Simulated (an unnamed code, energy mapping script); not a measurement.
# Spin model of CoTe2 in the CdI2 structure from collinear orders, part 2 of 2

Wanted: the magnetic order of CoTe2 in the CdI2 structure, its couplings and an estimate of its ordering temperature, by PBE+U (3.5 eV).

PBE with U = 3.5 eV on Co d, ortho-atomic projectors; plane waves, U on orthogonalised atomic orbitals unless named otherwise, collinear spin, no spin–orbit coupling.

So far. Step 4 (Parallel start in cell A (6 atoms)): The run ends ferromagnetic.

## (5) Order 2: compensated +−, cell A of 6 atoms

This order reverses 4 of the 6 neighbours at 3.98 Å and 0 of the 2 neighbours at 5.14 Å, counted for an average magnetic atom.

input.yaml

```yaml
crystal:
  lattice:
    - [-3.982714152, -2.9834e-05, 0.0]
    - [0.0, 0.0, -5.139131776]
    - [5.1674e-05, -6.898263264, 0.0]
  atoms:
    - { symbol: Co, position: [0.5, 0.0, 0.5], spin: 3.0 }
    - { symbol: Co, position: [0.0, 0.0, 0.0], spin: -3.0 }
    - { symbol: Te, position: [0.500000001, 0.739329878, 0.166666666] }
    - { symbol: Te, position: [0.0, 0.739329878, 0.666666666] }
    - { symbol: Te, position: [0.0, 0.260670122, 0.333333334] }
    - { symbol: Te, position: [0.499999999, 0.260670122, 0.833333334] }
magnetization:
  spin_polarized: true
kpoints:
  mp_grid: { grid: [6, 5, 4] }
hamiltonian:
  xc: pbe
  hubbard:
    sites:
      - { species: Co, l: d, u_eff: 3.5 }
      - { site: 0, l: d, u_eff: 3.5, starting_ns: [{ spin: up, occupation_matrix: co1_major }, { spin: down, occupation_matrix: co1_minor }] }
      - { site: 1, l: d, u_eff: 3.5, starting_ns: [{ spin: up, occupation_matrix: co1_minor }, { spin: down, occupation_matrix: co1_major }] }
    projectors: ortho-atomic
    occupation_matrices:
      co1_major:
        matrix:
          - [0.991, 0.0, 0.0, 0.0, 0.0]
          - [0.0, 0.944, 0.0, 0.0, -0.033]
          - [0.0, 0.0, 0.944, -0.033, 0.0]
          - [0.0, 0.0, -0.033, 0.951, 0.0]
          - [0.0, -0.033, 0.0, 0.0, 0.951]
      co1_minor:
        matrix:
          - [0.044, 0.0, 0.0, 0.0, 0.0]
          - [0.0, 0.768, 0.0, 0.0, -0.226]
          - [0.0, 0.0, 0.768, -0.226, 0.0]
          - [0.0, 0.0, -0.226, 0.722, 0.0]
          - [0.0, -0.226, 0.0, 0.0, 0.722]
scf:
  occupations: { method: fermi_dirac, width: 0.05 }
output:
  eigenvalues: true
  write_density: true
  write_potential: true
  elf: true
  volumetric_format: npy
```

The run is started by

```console
dft run input.yaml --threads 4 --pin off --max-ram 8192MiB --backend cpu --events-out ev --progress --plain --runs-dir out
```

Numbers of over 12 decimals in the logs are rounded to 6 here.

The log of the run:

```text
[...]
Crystal: 6 atoms, lattice volume = 141.192 Å³
Basis set: ecut = 420 eV, 2775 PW (Γ)
Bands: 63, of which v1, the nominal top of the filled ones, is band 49 counted from 1 (48 counted from 0)
Symmetry: 2 space group operations
k-points: 62 of 120
[...]
Starting moments: Σ|m| = 6 μB on 2 of 6 sites
[...]
the translation (0.5, 0, 0.5) carries every atom to within crystal.symmetry.tolerance of an atom of its element with the starting moment reversed, but both spin channels are solved: the dense FFT box has an odd point count along it
SCF iter   1: F=—  HF=-38170.928657 eV  |F-HF|=—  |Δ(HF+E_count)|=         —  Δρ=1.27e-1 (↑1.27e-1 ↓1.27e-1)  dr2=4.34e1  dr2_m=1.18e1  M=-0.000 μB ∫|m|=2.258 μB  β_m=0.30  ethr=3.10e-3  ⟨swp⟩=6.5  Hψ=29809  notcnv=0  defer=188
[...]
SCF iter  15: F=—  HF=-38168.423208 eV  |F-HF|=—  |Δ(HF+E_count)|=   4.89e-4  Δρ=9.27e-4 (↑9.27e-4 ↓9.20e-4)  dr2=2.15e-4  dr2_m=1.04e-3  M=-0.000 μB ∫|m|=3.935 μB  β_m=0.30  ethr=1.46e-7  ⟨swp⟩=2.0  Hψ=8318  notcnv=0  defer=596
[...]
spin-set hold released at iteration 15 (site moments' squared step at or under half its running peak, from the soft ceiling on): the magnetisation degrees of freedom join the quasi-Newton model from the next iteration; the mixer history was flushed
SCF iter  16: F=—  HF=-38168.423611 eV  |F-HF|=—  |Δ(HF+E_count)|=   4.03e-4  Δρ=8.07e-4 (↑8.03e-4 ↓8.07e-4)  dr2=7.03e-5  dr2_m=8.11e-4  M=-0.000 μB ∫|m|=3.930 μB  β_m=0.45  ethr=1.46e-7  ⟨swp⟩=2.0  Hψ=8984  notcnv=0  defer=596
[...]
SCF iter  59: F=—  HF=-38168.440441 eV  |F-HF|=—  |Δ(HF+E_count)|=   4.34e-3  Δρ=4.17e-4 (↑4.17e-4 ↓4.12e-4)  dr2=1.38e-4  dr2_m=9.87e-5  M=-0.001 μB ∫|m|=3.891 μB  ethr=4.39e-8  ⟨swp⟩=5.3  Hψ=36967  notcnv=0
[...]
iteration 59: the SCF's residuals had fallen too slowly under its mixing. It goes on by minimising its free energy, and can end on another state than longer mixing would; under `scf.algorithm: density_mixing` no SCF does so, but by `scf.convergence.dm_fallback`
SCF iter  60: F=—  HF=-38168.498594 eV  |F-HF|=—  |Δ(HF+E_count)|=   5.82e-2  Δρ=9.60e-4 (↑9.60e-4 ↓9.27e-4)  dr2=1.86e-3  dr2_m=6.51e-4  M=0.001 μB ∫|m|=3.896 μB  ethr=4.39e-8  ⟨swp⟩=7.0  Hψ=60125  notcnv=0
[...]
SCF iter  65: F=-38168.512120 eV  HF=-38168.512120 eV  |F-HF|=1.80e-9  |Δ(HF+E_count)|=  2.18e-11  Δρ=5.72e-7 (↑5.72e-7 ↓4.97e-7)  dr2=2.13e-9  dr2_m=3.05e-11  M=-0.000 μB ∫|m|=3.892 μB  ethr=2.17e-12  ⟨swp⟩=1.9  Hψ=24934  notcnv=0
SCF 1 converged in 65 iterations: F = -38168.512120 eV  dr2 = 2.13e-9
[...]
WARN: hamiltonian.hubbard: on 2 of 4 specified blocks the occupation matrix of this SCF's result fails the test of the specified filling. At site 0 ↓ (sites count from 0 in the list of atoms of the cell that this SCF solves) the least filled combination of the orbitals specified full has occupation 0.508, and the fullest combination of the orbitals specified empty has occupation 0.501; the filling counts as kept wher [...]
SCF converged after 65 iterations
Magnetization: -0.0000 μB (49.0000 up, 49.0000 down)
Absolute magnetization: 3.9016 μB (∫|ρ↑−ρ↓|, with the PAW one-centre terms)
[...]
Per-site moments (μB) at R_I (Å): [(1.677698, 1.097739), (-1.677703, 1.097739), (-0.023760, 1.097739), (0.023761, 1.097739), (0.023761, 1.097739), (-0.023760, 1.097739)]
Free energy (F): -38168.512120 eV
[...]
Internal energy: -38168.488909 eV  (E = F + TS)
E sigma→0 (E₀):  -38168.500515 eV
Entropy (-TS):   -0.023211 eV (-3.868 meV/atom)
Fermi energy:    11.799447 eV
[...]
--- Specified on-site occupations, and those of the state reported ---
  electrons in the specified blocks: 15.6100 specified, 15.6374 found
[...]
--- Band table (eV; the first three rows and the last of 124) ---
  k-point 0 ↑: bands = [... 45 lower, 9.8286, 11.5672, 11.8975, 11.9664, 12.2848, 12.8517, 13.6849, 13.7730, ... 10 higher]
  k-point 1 ↑: bands = [... 45 lower, 10.2479, 10.8580, 11.1154, 11.8537, 12.8608, 12.9442, 13.2275, 13.7331, ... 10 higher]
  k-point 2 ↑: bands = [... 45 lower, 10.1027, 10.4172, 10.8284, 11.8036, 12.8789, 13.0068, 13.3374, 13.6398, ... 10 higher]
  k-point 61 ↓: bands = [... 45 lower, 9.7730, 9.9025, 10.5493, 11.1316, 12.5447, 13.1172, 13.2850, 13.4541, ... 10 higher]
Occupation matrices written to <dir>
```

Wall time 4.9 min (4 threads of Arm Neoverse V2, shared host); peak memory 3 GiB.

Spin moment in the sphere by atom:

```
atom  spin moment in the sphere (μB)
 Co1                            1.68
 Co2                           -1.68
 Te3                           -0.02
 Te4                            0.02
 Te5                            0.02
 Te6                           -0.02
```

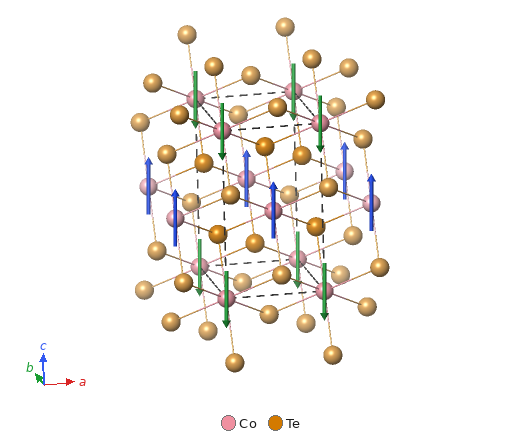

Spin moment in the sphere as arrows, the longest 1.68 μB. Up and down stand for the sign. Arrows give size and sign along the axis of quantisation, drawn up and down the page. The two directions have two colours. Some periodic images of atoms are drawn too.

The run ends antiferromagnetic, 12.86 meV a magnetic atom above the parallel order of its cell, a difference that unlike orbital or electronic states can set, not exchange alone (energies taken at zero occupation width, not the printed F).

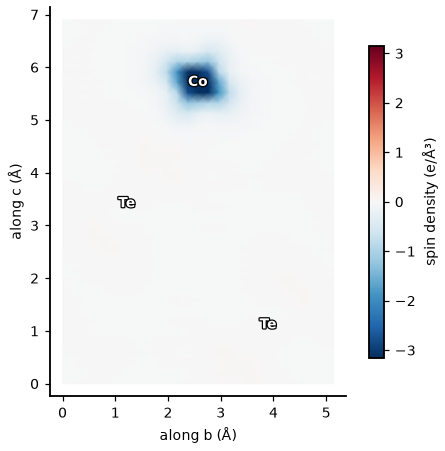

Spin density in the bc plane at fractional x = 0.000, with atoms of Co and Te within 0.2 Å of it. The map starts off the cell's origin, so that atoms lie inside it.

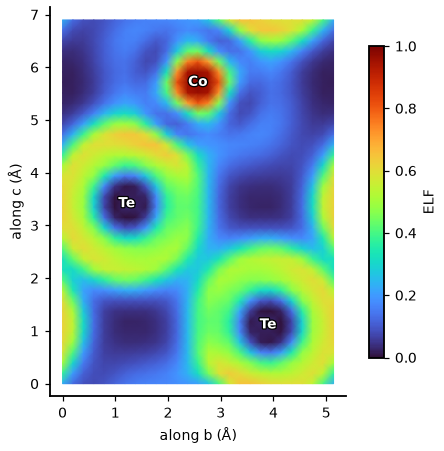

ELF in the bc plane at fractional x = 0.000, with atoms of Co and Te within 0.2 Å of it. It is the smooth field of the valence electrons, not physical close to the nuclei. The map starts off the cell's origin, so that atoms lie inside it.

## (6) Parallel start in cell B (6 atoms)

The parallel order again, as the reference for this cell.

This run holds the same structure in another cell (b 5.139 → 3.983 Å, c 6.898 → 10.278 Å, γ 90.0 → 120.0°).

input.yaml

```yaml
crystal:
  lattice:
    - [3.982714152, 2.9834e-05, 0.0]
    - [-1.991382913, 3.449116715, 0.0]
    - [0.0, 0.0, 10.278263552]
  atoms:
    - { symbol: Co, position: [0.0, 0.0, 0.0], spin: 3.0 }
    - { symbol: Co, position: [0.0, 0.0, 0.5], spin: 3.0 }
    - { symbol: Te, position: [0.333333333, 0.666666667, 0.130335061] }
    - { symbol: Te, position: [0.333333333, 0.666666667, 0.630335061] }
    - { symbol: Te, position: [0.666666667, 0.333333333, 0.369664939] }
    - { symbol: Te, position: [0.666666667, 0.333333333, 0.869664939] }
magnetization:
  spin_polarized: true
kpoints:
  mp_grid: { grid: [7, 7, 3] }
hamiltonian:
  xc: pbe
  hubbard:
    sites:
      - { species: Co, l: d, u_eff: 3.5 }
      - { site: 0, l: d, u_eff: 3.5, starting_ns: [{ spin: up, occupation_matrix: co1_major }, { spin: down, occupation_matrix: co1_minor }] }
      - { site: 1, l: d, u_eff: 3.5, starting_ns: [{ spin: up, occupation_matrix: co1_major }, { spin: down, occupation_matrix: co1_minor }] }
    projectors: ortho-atomic
    occupation_matrices:
      co1_major:
        matrix:
          - [0.991, 0.0, 0.0, 0.0, 0.0]
          - [0.0, 0.944, 0.0, 0.0, -0.033]
          - [0.0, 0.0, 0.944, -0.033, 0.0]
          - [0.0, 0.0, -0.033, 0.951, 0.0]
          - [0.0, -0.033, 0.0, 0.0, 0.951]
      co1_minor:
        matrix:
          - [0.044, 0.0, 0.0, 0.0, 0.0]
          - [0.0, 0.768, 0.0, 0.0, -0.226]
          - [0.0, 0.0, 0.768, -0.226, 0.0]
          - [0.0, 0.0, -0.226, 0.722, 0.0]
          - [0.0, -0.226, 0.0, 0.0, 0.722]
scf:
  occupations: { method: fermi_dirac, width: 0.05 }
output:
  eigenvalues: true
```

The log of the run:

```text
[...]
Crystal: 6 atoms, lattice volume = 141.192 Å³
Basis set: ecut = 420 eV, 2795 PW (Γ)
Bands: 63, of which v1, the nominal top of the filled ones, is band 49 counted from 1 (48 counted from 0)
Symmetry: 12 space group operations
k-points: 26 of 147
[...]
Starting moments: Σ|m| = 6 μB on 2 of 6 sites
[...]
k-point 1 ↑: bands = [... 45 lower, 11.3640, 11.6268, 11.6268, 12.0351, 12.4401, 12.4401, 12.8348, 12.8348, ... 10 higher]
  k-point 2 ↑: bands = [... 45 lower, 10.4229, 10.8505, 11.1279, 11.6633, 11.7729, 12.1798, 12.4622, 12.9621, ... 10 higher]
  k-point 25 ↓: bands = [... 45 lower, 10.5647, 10.6457, 10.6489, 12.4909, 12.9710, 13.0905, 13.1072, 13.5120, ... 10 higher]
Occupation matrices written to <dir>
[key lines of the parts left out:]
SCF converged after 16 iterations
Magnetization: 2.8519 μB (50.4259 up, 47.5741 down)
Free energy (F): -38168.535412 eV
Fermi energy:    11.722619 eV
```

The job ended after 8.4 s (4 threads; peak memory 0.76 GiB; 32 s of CPU time).

The run ends ferromagnetic. For each magnetic atom its energy differs from the parallel run of the first cell by 2.00 meV, an error that one common reference would have brought in.

## (7) Order 4: compensated +−, cell B of 6 atoms

This order reverses 0 of the 6 neighbours at 3.98 Å and 2 of the 2 neighbours at 5.14 Å, counted for an average magnetic atom.

input.yaml, as its differences from that of step 6:

```diff
@@ -7,3 +7,3 @@
     - { symbol: Co, position: [0.0, 0.0, 0.0], spin: 3.0 }
-    - { symbol: Co, position: [0.0, 0.0, 0.5], spin: 3.0 }
+    - { symbol: Co, position: [0.0, 0.0, 0.5], spin: -3.0 }
     - { symbol: Te, position: [0.333333333, 0.666666667, 0.130335061] }
@@ -22,3 +22,3 @@
       - { site: 0, l: d, u_eff: 3.5, starting_ns: [{ spin: up, occupation_matrix: co1_major }, { spin: down, occupation_matrix: co1_minor }] }
-      - { site: 1, l: d, u_eff: 3.5, starting_ns: [{ spin: up, occupation_matrix: co1_major }, { spin: down, occupation_matrix: co1_minor }] }
+      - { site: 1, l: d, u_eff: 3.5, starting_ns: [{ spin: up, occupation_matrix: co1_minor }, { spin: down, occupation_matrix: co1_major }] }
     projectors: ortho-atomic
```

The log of the run:

```text
[...]
Crystal: 6 atoms, lattice volume = 141.192 Å³
Basis set: ecut = 420 eV, 2795 PW (Γ)
Bands: 63, of which v1, the nominal top of the filled ones, is band 49 counted from 1 (48 counted from 0)
Symmetry: 6 space group operations
k-points: 26 of 147
[...]
Starting moments: Σ|m| = 6 μB on 2 of 6 sites
[...]
k-point 1 ↑: bands = [... 45 lower, 11.6886, 11.6886, 11.8689, 12.6109, 12.6109, 13.2350, 13.5039, 13.6680, ... 10 higher]
  k-point 2 ↑: bands = [... 45 lower, 11.1007, 11.1202, 11.4431, 11.9338, 12.6677, 12.7484, 13.5652, 13.6080, ... 10 higher]
  k-point 25 ↓: bands = [... 45 lower, 9.7750, 9.8461, 10.4437, 10.5271, 11.9056, 12.4468, 13.0458, 13.3130, ... 10 higher]
Occupation matrices written to <dir>
[key lines of the parts left out:]
SCF converged after 17 iterations
Magnetization: 0.0000 μB (49.0000 up, 49.0000 down)
Free energy (F): -38168.380811 eV
Fermi energy:    11.849071 eV
```

It took 5.1 s on 4 threads; peak memory 0.74 GiB; 20 s of CPU time.

The run ends antiferromagnetic, 77.27 meV a magnetic atom above the parallel order of its cell, a difference that unlike orbital or electronic states can set, not exchange alone (energies taken at zero occupation width, not the printed F).

## (8) Mapping onto a Heisenberg model

Each energy difference is a sum of couplings weighted by the pairs that the order reverses. A few near shells are fitted to the differences by least squares. Energies are those extrapolated to zero occupation width, not the free energies F.

The orders side by side; each is measured from the parallel order in the same cell and on the same mesh:

| order | atoms | energy (meV a magnetic atom) | moments (μB) | moments kept as typed | opposed neighbours at 3.98, 5.14 Å |
| --- | --- | --- | --- | --- | --- |
| parallel in cell A | 6 | 0.00 | 1.74 | yes | 0, 0 |
| compensated +− in cell A | 6 | 12.86 | 1.68 | yes | 4, 0 |
| parallel in cell B | 6 | 0.00 | 1.74 | yes | 0, 0 |
| compensated +− in cell B | 6 | 77.27 | 1.66 | yes | 0, 2 |

The Heisenberg fit (each pair counts twice, positive J is ferromagnetic):

```csv
pair,distance (Å),neighbours,J (meV)
Co–Co,3.98,6,1.61
Co–Co,5.14,2,19.3
```

## (9) Results

| Item | Value |
| --- | --- |
| couplings | not to be trusted |

Between the runs the occupations of the corrected shell change by more than 0.2 electrons in one orbital, or the parallel runs differ in their moments. Whether a run was caught in another orbital state or the shell answers to the reversal itself, the energy differences hold more than the exchange of fixed moments, so a Heisenberg reading is in doubt. The cell was built from a prototype and relaxed; a distortion that needs a larger cell, or another structure that the compound may prefer, is not captured.

[Logs and program files are shortened in this print: banners, set-up blocks, solver, clock and traceback lines can be left out without a mark of their own.]

[Logs are printed without paths, hosts, clocks, repeated set-up lines and the standing remarks that a program may print on its own settings, such as how far it seeks lower states.]

[Hosts, paths, dates, database ids (printed as entryN), source tags and the programs' standing remarks are cut or masked in the printed files.]

[Where a cell is said to come from a database of computed structures, the database is the Materials Project.]
